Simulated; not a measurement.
# ClFH4Si2: molecular dynamics, part 2 of 2

Aim: follow the molecule's vibrations and see whether its bonds hold. The start is relaxed first. Runs: 150 steps of 0.5 fs at constant energy, with velocities drawn for 700 K; 40 steps of 2 fs at constant energy, with velocities drawn for 700 K. SMILES of the start: F[Si@@H]([SiH3])Cl.

RKS B3LYP-D4/def2-SVP.

## Step 6: Frames from the trajectory

Extended XYZ, with forces in eV/Å:

```xyz
8
time_fs=9.5 T=383 dE=0.2466
Si    0.020   -0.018    0.017   -1.495   -1.153    0.295
F    -0.060   -0.293    1.621    0.089   -0.157   -0.126
Si    2.126    0.009   -0.729    1.844   -1.206   -0.537
H     2.844   -1.337   -0.875   -0.445    0.405    0.519
H     2.155    0.406   -2.129   -0.266    0.557   -0.651
H     2.951    0.935    0.064    0.163    0.241    0.243
H    -0.671    1.223   -0.201   -0.401    0.899   -0.163
Cl   -1.123   -1.474   -1.018    0.509    0.415    0.420
8
time_fs=19.0 T=258 dE=0.3446
Si    0.036   -0.067    0.021   -2.280    1.343   -0.330
F    -0.053   -0.246    1.634   -0.091   -0.313   -0.047
Si    2.135    0.011   -0.728    1.031    1.512   -1.091
H     2.784   -1.280   -0.878    0.352   -0.583   -0.142
H     1.964    0.771   -2.105    0.255   -0.720    1.063
H     2.923    0.910    0.215   -0.219   -0.318   -0.339
H    -0.610    1.353   -0.295    0.484   -1.286    0.343
Cl   -1.141   -1.477   -1.031    0.469    0.365    0.543
8
time_fs=28.0 T=242 dE=0.3563
Si    0.002   -0.101    0.022    0.542   -0.691    0.193
F    -0.050   -0.214    1.644   -0.250   -0.462    0.004
Si    2.175    0.024   -0.745   -0.023   -1.152    1.182
H     2.811   -1.327   -0.920    0.026    0.395   -0.317
H     1.909    0.891   -1.851    0.198    0.460   -1.315
H     2.881    0.809    0.281    0.333    0.161    0.205
H    -0.513    1.182   -0.276   -0.856    1.370   -0.276
Cl   -1.148   -1.473   -1.032    0.029   -0.080    0.325
8
time_fs=37.5 T=417 dE=0.2202
Si   -0.034   -0.124    0.022    0.386    1.823   -0.082
F    -0.057   -0.200    1.653   -0.154   -0.549   -0.268
Si    2.216    0.032   -0.747   -0.116   -0.154   -0.509
H     2.920   -1.239   -1.203   -0.326    0.383    0.296
H     2.098    0.943   -1.965    0.095   -0.270    0.449
H     2.980    0.715    0.340    0.057   -0.020   -0.096
H    -0.693    1.229   -0.275    0.300   -0.603    0.139
Cl   -1.154   -1.470   -1.026   -0.242   -0.609    0.071
8
time_fs=47.0 T=255 dE=0.3460
Si   -0.052   -0.108    0.021    0.065    1.743   -0.232
F    -0.070   -0.212    1.651    0.015   -0.519   -0.331
Si    2.249    0.038   -0.753   -0.105    1.185   -0.246
H     2.899   -1.123   -1.327    0.098   -1.035    0.064
H     2.364    0.960   -1.981   -0.401   -0.109    0.719
H     3.129    0.601    0.344   -0.328   -0.131   -0.204
H    -0.849    1.185   -0.245    0.662   -0.564    0.116
Cl   -1.166   -1.481   -1.017   -0.007   -0.571    0.113
8
time_fs=56.0 T=358 dE=0.2662
Si   -0.057   -0.059    0.017    1.250   -0.920   -0.182
F    -0.084   -0.244    1.637   -0.011   -0.351   -0.188
Si    2.278    0.051   -0.764   -0.778   -1.730    0.650
H     2.754   -1.337   -1.244   -0.308    0.797    0.140
H     2.364    1.062   -1.780   -0.001    0.643   -0.929
H     3.154    0.470    0.336    0.192    0.118    0.433
H    -0.766    1.140   -0.221   -0.685    1.369   -0.282
Cl   -1.177   -1.504   -1.006    0.342    0.073    0.359
8
time_fs=65.5 T=256 dE=0.3456
Si   -0.043   -0.006    0.002   -0.298    0.837   -0.552
F    -0.098   -0.293    1.611   -0.045   -0.027   -0.345
Si    2.289    0.048   -0.762   -1.149    0.825    0.481
H     2.496   -1.351   -1.181    0.348   -0.048   -0.462
H     2.320    1.222   -1.786    0.194   -1.036    0.481
H     3.161    0.357    0.431   -0.146   -0.004   -0.346
H    -0.760    1.389   -0.255    0.488   -1.284    0.259
Cl   -1.180   -1.526   -0.986    0.608    0.736    0.485
8
time_fs=75.0 T=481 dE=0.1701
Si   -0.025    0.045   -0.023   -0.127   -1.586    0.181
F    -0.114   -0.344    1.570    0.173    0.272   -0.434
Si    2.262    0.046   -0.741   -0.637   -0.187    0.112
H     2.474   -1.263   -1.383    0.191   -0.354    0.043
H     2.439    1.043   -1.819    0.045    0.329   -0.004
H     3.164    0.272    0.427   -0.007    0.032   -0.104
H    -0.719    1.307   -0.215   -0.374    0.509   -0.106
Cl   -1.169   -1.530   -0.954    0.735    0.986    0.312
```

Reading of run 1. The temperature starts at 700 K and averages 336 K in the second half, where it ranges from 200 to 481 K. About half is expected from a start at a minimum: kinetic energy passes into potential energy until both shares match. The total energy strays from its start by at most 0.24 meV/atom, 0.7 % of the mean kinetic energy, which is good for a step of 0.5 fs. No bond forms or breaks.

## Step 7: Run 2

40 steps of 2 fs at constant energy, with velocities drawn for 700 K, from the relaxed start.

File input.yaml:

```yaml
crystal:
  periodic: [false, false, false]
  atoms:
    - { symbol: Si, position_ang: [-0.048068, 0.017173, 0.016698] }
    - { symbol: F, position_ang: [-0.063943, -0.348196, 1.602674] }
    - { symbol: Si, position_ang: [2.16629, -0.005826, -0.754002] }
    - { symbol: H, position_ang: [2.731446, -1.367781, -0.539305] }
    - { symbol: H, position_ang: [2.164757, 0.315394, -2.210373] }
    - { symbol: H, position_ang: [2.984722, 1.003766, -0.022024] }
    - { symbol: H, position_ang: [-0.779757, 1.300597, -0.148422] }
    - { symbol: Cl, position_ang: [-1.093747, -1.461826, -0.994646] }
basis:
  gaussian: { orbitals: def2-SVP }
hamiltonian:
  xc: b3lyp
  dispersion: d4
md:
  timestep: 2.0
  n_steps: 40
  ensemble: nve
  temperature: 700.0
  initial_velocities: maxwell_boltzmann
  seed: 235626
```

Started as:

```
$ dft run input.yaml --threads 1 --pin off --max-ram 2048MiB --backend cpu --events-out ev --progress --plain --runs-dir out
```

Log, shortened:

```text
Warning: RAYON_NUM_THREADS=1 ignored (pool sized by the plan → 1); use --threads N
[...]
Functional definition: B3LYP
[...]
877 factors; integrals over basis functions are off by at most 3.9e-4 eV
[...]
mean field -31053.00037358 eV, -1141.1767152496 hartree, gradient 1.3e-5 eV, S^2 0.000000; 0 other end points of the search recorded, 0 dependent functions left out
[...]
reference -31053.00062500 eV, -1141.1767244891 hartree; 29, 29 occupied and 59, 59 virtual orbitals, 877 factors
md step     0: t =     0.00 fs  T =   700.0 K  F+E_penalty+E_count = -31053.31266603 eV  E_kin = 0.542892 eV  conserved = -31052.76977404 eV  (24 SCF iters)
[...]
md step    10: t =    20.00 fs  T =   419.9 K  F+E_penalty+E_count = -31053.08553904 eV  E_kin = 0.325658 eV  conserved = -31052.75988091 eV  (24 SCF iters, 5 dispersion substeps)
[...]
md step    40: t =    80.00 fs  T =   386.7 K  F+E_penalty+E_count = -31053.06533815 eV  E_kin = 0.299907 eV  conserved = -31052.76543104 eV  (25 SCF iters, 5 dispersion substeps)
Total energy: -31053.06558841 eV, -1141.1791118502 hartree
Atom 0 at    -0.006548     0.006201     0.107453 Å, force    -1.601095    -0.487097    -1.149842 eV/Å
Atom 1 at    -0.084235    -0.256460     1.704229 Å, force     0.102472    -0.303264     0.027930 eV/Å
Atom 2 at     2.108467    -0.033131    -0.782383 Å, force     0.567428     0.074099    -0.595505 eV/Å
Atom 3 at     2.673898    -1.399056    -0.788925 Å, force     0.162324    -0.186472     0.504080 eV/Å
Atom 4 at     2.116952     0.244735    -2.247536 Å, force    -0.374024     0.277303    -0.000725 eV/Å
Atom 5 at     2.924065     1.024941    -0.134281 Å, force     0.240461    -0.103318     0.167477 eV/Å
Atom 6 at    -0.846712     1.210776    -0.142691 Å, force     0.251470     0.093231     0.103915 eV/Å
Atom 7 at    -1.063332    -1.475815    -1.087303 Å, force     0.650964     0.635519     0.942670 eV/Å
Dipole moment:     0.292327     0.258591    -0.039904 e Å
```

Wall time 1.8 min (1 thread of Arm Neoverse V2, shared host); peak memory 0.17 GiB.

## Step 8: The trajectory

One step in 2; energies are changes from step 0:

```
time (fs)  T (K)  potential energy change (meV/atom)  total energy change (meV/atom)
      0.0    700                                 0.0                            0.00
      4.0    424                                30.6                            3.82
      8.0    346                                36.7                            2.29
     12.0    251                                47.0                            3.52
     16.0    451                                25.2                            1.05
     20.0    420                                28.4                            1.24
     24.0    201                                51.8                            3.42
     28.0    241                                46.6                            2.17
     32.0    231                                49.7                            4.23
     36.0    458                                23.8                            0.34
     40.0    196                                52.7                            3.83
     44.0    318                                37.8                            0.72
     48.0    185                                54.6                            4.65
     52.0    466                                24.1                            1.45
     56.0    411                                31.3                            3.34
     60.0    518                                18.3                            0.60
     64.0    412                                29.8                            1.91
     68.0    383                                33.8                            3.07
     72.0    445                                26.9                            2.16
     76.0    335                                38.7                            3.37
     80.0    387                                30.9                            0.54
```

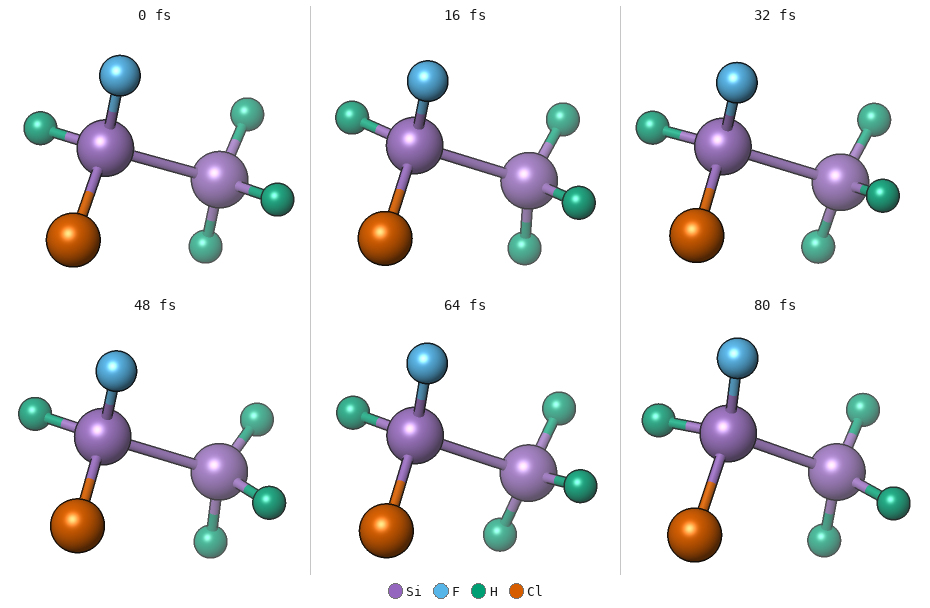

The system at six times, viewed from a chosen angle. Sticks join atoms within a bonding distance in each frame.

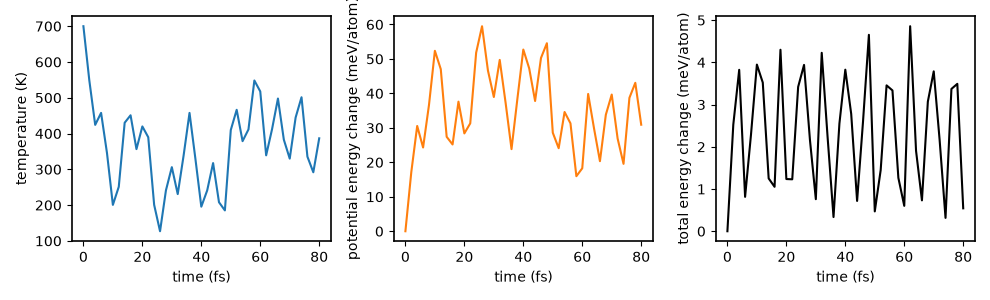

Time series of the run, each on its own scale.

## Step 9: Positions and forces

Positions (Å) and forces (eV/Å):

```xyz
8
time_fs=10.0 T=201 dE=0.4189
Si   -0.030    0.082    0.031   -0.454   -1.163   -1.099
F    -0.109   -0.401    1.550    0.220   -0.116    1.120
Si    2.149   -0.004   -0.758    1.968   -1.173   -0.447
H     2.684   -1.534   -0.715   -0.554    1.582    0.513
H     2.396    0.178   -2.234   -0.554    0.342    0.163
H     3.094    1.032   -0.084   -0.617   -0.786   -0.174
H    -0.685    1.380   -0.019   -0.377    0.440   -0.227
Cl   -1.082   -1.480   -0.971    0.370    0.874    0.151
8
time_fs=20.0 T=420 dE=0.2271
Si   -0.031    0.121    0.014   -0.738   -0.824    0.190
F    -0.144   -0.456    1.544    0.332    0.615   -0.064
Si    2.164   -0.019   -0.782   -0.689    0.643   -0.287
H     2.522   -1.364   -0.434    0.335   -1.119   -0.074
H     2.193    0.324   -2.240    0.049   -0.176    0.160
H     3.057    0.843   -0.024    0.412    0.589    0.270
H    -0.734    1.463   -0.050    0.076   -0.527   -0.052
Cl   -1.061   -1.477   -0.944    0.224    0.800   -0.143
8
time_fs=30.0 T=306 dE=0.3116
Si   -0.051    0.123    0.002   -0.184   -0.838    0.784
F    -0.162   -0.481    1.539    0.333    0.940   -0.313
Si    2.176   -0.030   -0.795   -1.081    0.556    0.831
H     2.470   -1.396   -0.376    0.257   -0.671   -0.393
H     2.025    0.366   -2.208    0.385   -0.212   -0.316
H     3.067    0.826    0.003    0.289    0.396   -0.069
H    -0.863    1.377   -0.150    0.179   -0.178    0.136
Cl   -1.034   -1.453   -0.922   -0.177    0.007   -0.660
8
time_fs=40.0 T=196 dE=0.4218
Si   -0.075    0.093    0.013    0.814   -0.443    0.076
F    -0.164   -0.462    1.525    0.284    0.436    0.904
Si    2.162   -0.030   -0.782    0.776   -0.907   -0.155
H     2.564   -1.606   -0.721   -0.321    1.790    0.291
H     2.165    0.216   -2.270   -0.126    0.154    0.263
H     3.174    0.970   -0.145   -0.640   -0.842   -0.279
H    -0.905    1.271   -0.148   -0.145    0.716    0.033
Cl   -1.013   -1.430   -0.917   -0.641   -0.904   -1.133
8
time_fs=50.0 T=410 dE=0.2288
Si   -0.080    0.063    0.026    0.723    0.996   -0.086
F    -0.151   -0.421    1.552    0.156    0.055    1.052
Si    2.147   -0.037   -0.781   -0.106    0.319   -0.889
H     2.660   -1.401   -0.760    0.074   -0.713    0.442
H     2.190    0.218   -2.261   -0.364    0.213    0.077
H     3.166    0.871   -0.238    0.118    0.310    0.464
H    -0.821    1.369   -0.072    0.184   -0.300   -0.072
Cl   -1.009   -1.429   -0.942   -0.786   -0.880   -0.988
8
time_fs=60.0 T=518 dE=0.1462
Si   -0.059    0.054    0.040    0.423    0.233    0.706
F    -0.131   -0.374    1.625    0.020    0.212   -0.439
Si    2.138   -0.041   -0.798   -0.720    0.529    0.351
H     2.662   -1.361   -0.514    0.179   -0.903   -0.284
H     1.958    0.383   -2.207    0.252   -0.187   -0.232
H     3.064    0.839   -0.087    0.253    0.593    0.159
H    -0.691    1.422   -0.068   -0.084   -0.499   -0.079
Cl   -1.024   -1.450   -0.992   -0.324    0.021   -0.181
8
time_fs=70.0 T=330 dE=0.3173
Si   -0.021    0.043    0.075   -0.442   -1.314    0.070
F    -0.109   -0.318    1.681    0.054    0.134   -0.763
Si    2.125   -0.037   -0.801    0.647   -0.698    1.245
H     2.631   -1.549   -0.518   -0.351    1.716   -0.541
H     1.930    0.376   -2.227    0.314   -0.196    0.100
H     2.921    1.017    0.024   -0.224   -0.753   -0.732
H    -0.731    1.297   -0.144   -0.332    0.476    0.023
Cl   -1.048   -1.471   -1.047    0.333    0.636    0.598
8
time_fs=80.0 T=387 dE=0.2473
Si   -0.006    0.006    0.107   -1.601   -0.487   -1.150
F    -0.084   -0.257    1.704    0.102   -0.303    0.028
Si    2.108   -0.033   -0.782    0.567    0.074   -0.596
H     2.674   -1.399   -0.789    0.162   -0.186    0.504
H     2.117    0.245   -2.248   -0.374    0.277   -0.001
H     2.924    1.025   -0.134    0.240   -0.103    0.168
H    -0.847    1.211   -0.143    0.252    0.093    0.104
Cl   -1.063   -1.476   -1.087    0.651    0.635    0.943
```

Reading of run 2. The temperature starts at 700 K and averages 372 K in the second half, where it ranges from 185 to 548 K; a mean near half the start is what vibrations about a minimum give, since they share energy equally between motion and strain. The total energy strays from its start by at most 4.86 meV/atom, 14 % of the mean kinetic energy, which is poor: the step of 2 fs is too long for the fastest motion. No bond forms or breaks.

## Step 10: Outcome

The summary covers parts 1 to 2.

```
                                 quantity                                    value
                  relaxation of the start                  9 moves, 0.248 eV lower
                            run 1: length                      150 steps of 0.5 fs
  run 1: temperature, first and last step                            700 and 481 K
          run 1: temperature, second half            mean 336 K, from 200 to 481 K
     run 1: potential energy, second half  +35 meV/atom from this run's first step
run 1: largest change of the total energy                            0.24 meV/atom
            run 1: bonds formed or broken                                        0
                            run 2: length                         40 steps of 2 fs
  run 2: temperature, first and last step                            700 and 387 K
          run 2: temperature, second half            mean 372 K, from 185 to 548 K
     run 2: potential energy, second half  +34 meV/atom from this run's first step
run 2: largest change of the total energy                            4.86 meV/atom
            run 2: bonds formed or broken                                        0
```

In words: Mean temperatures of the second halves: 336 K, 372 K. No bond formed or broke in any run. A run of 80 fs with 8 atoms shows the motion but fixes no equilibrium value. The nuclei move classically, without zero-point motion, which matters most for hydrogen.
